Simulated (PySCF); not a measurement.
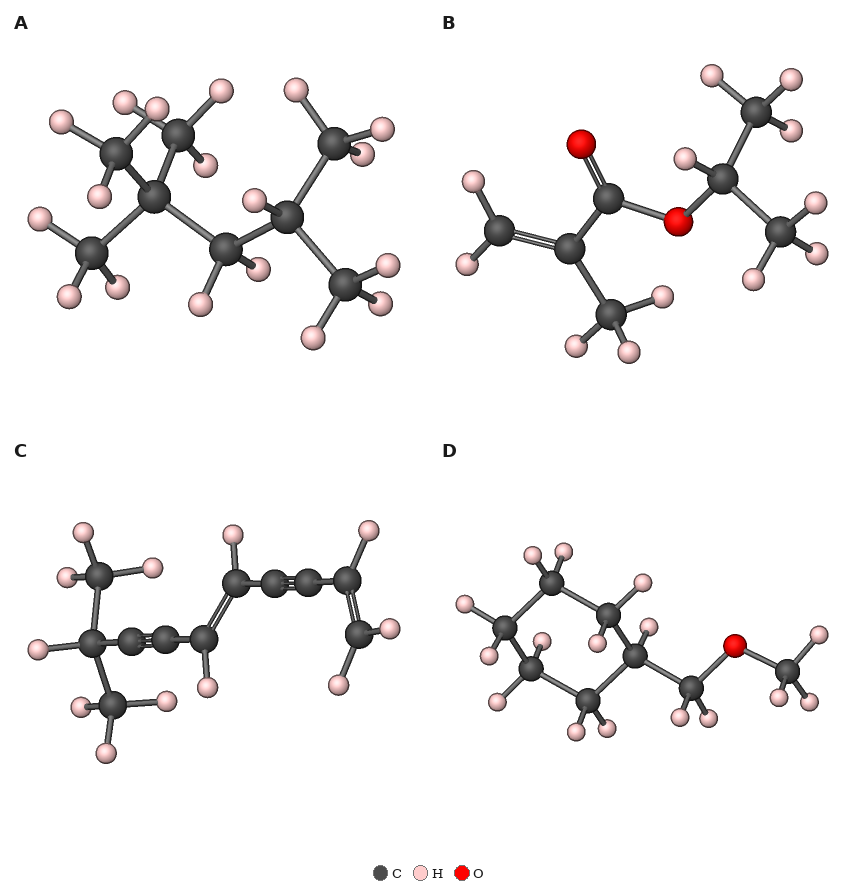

(Drawn from a calculation with PySCF.)

> Match each picture to its SMILES.
(1) COCC1CCCCC1
(2) C=CC#C/C=C/C#CC(C)C
(3) C=C(C)C(=O)OC(C)C
(4) CC(C)CC(C)(C)C

A is (4), B is (3), C is (2), D is (1).

Run times: 4 timed runs behind this (inputs of 21 to 26 atoms) took 1.8 to 5.6 min of wall time each, on one thread (processor not recorded).
